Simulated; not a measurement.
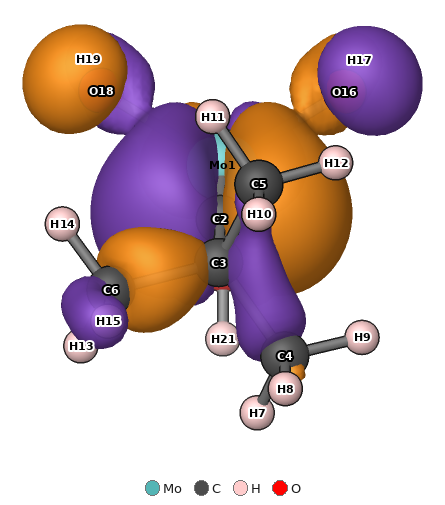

Figure. C5H12MoO3 (Mo(CtBu)(OH)3). The HOMO at ±0.08 Å⁻³ᐟ² (orange and purple are the two phases), seen at an oblique angle.

Geometry: PBE-D4/def2-SVP; core potentials replace the inner electrons of Mo; not at a stationary point (largest force 0.9 eV/Å).

These are results of RKS PBE0-D4/def2-TZVP, not measurements.

```xyz
21

Mo   -0.0329    0.0894   -2.2296
C    -0.0090    0.0075   -0.4987
C     0.0154   -0.0133    0.9920
C     0.8406   -1.2299    1.4687
C     0.6691    1.2970    1.4885
C    -1.4349   -0.1167    1.5158
H     0.3885   -2.1804    1.1190
H     0.8809   -1.2570    2.5784
H     1.8785   -1.1786    1.0836
H     0.7034    1.3109    2.5986
H     0.0926    2.1790    1.1457
H     1.7038    1.3938    1.1044
H    -1.9196   -1.0499    1.1642
H    -2.0438    0.7387    1.1619
H    -1.4433   -0.1179    2.6266
O     1.6626    0.9230   -2.5830
H     1.8408    0.9818   -3.5460
O    -1.6083    1.1499   -2.5263
H    -1.8122    1.2305   -3.4826
O    -0.1656   -1.6913   -2.8852
H    -0.2067   -2.4663   -2.2961
```

Q: Describe this orbital and give its energy.

A: By Hirshfeld shares it lies mainly on Mo1 (about 35 %), C2 (about 35 %), O16 (about 10 %) and O18 (about 10 %). Its energy is −6.59 eV.

Run time: the PBE0-D4/def2-TZVP single point behind this (21 atoms in its input) took 30 s (wall time) on 4 threads of Arm Neoverse N1. Launch command: `dft run in.yaml --threads 4 --pin off --events-out ev --progress --plain --max-ram 4787MiB`. The host was shared with other jobs. The program was a development build.
